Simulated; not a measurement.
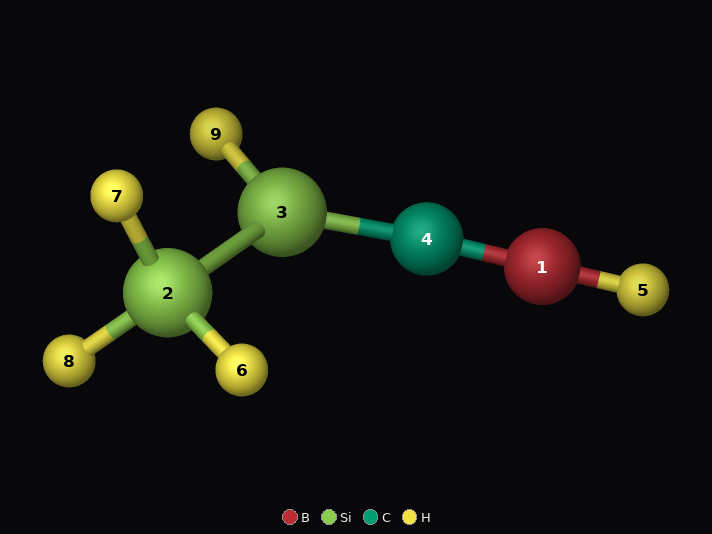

The atoms are numbered. Computed geometry: PBE0-D4/def2-TZVP optimisation. No frequency run is at hand to confirm it as a minimum.

**How are the neighbours of atom 4 arranged?**

C4 has 2 neighbours (B1 at 1.35, Si3 at 1.68 Å); the arrangement is linear.

**How are the neighbours of atom 3 arranged?**

Si3 has 3 neighbours (Si2 at 2.34, C4 at 1.68, H9 at 1.49 Å); the arrangement is trigonal planar.

**What is the geometry at B1?**

B1 has 2 neighbours (C4 at 1.35, H5 at 1.17 Å); the arrangement is linear.

**Describe the coordination of atom 2.**

Si2 has 4 neighbours (Si3 at 2.34, H6 at 1.48, H7 at 1.49, H8 at 1.49 Å); the arrangement is tetrahedral.

Cost: the PBE0-D4/def2-TZVP run behind this (9 atoms in its input) took 66 s of wall time on 2 threads of Arm Neoverse V2. The host was shared, so the time is rough. The program was a development build.
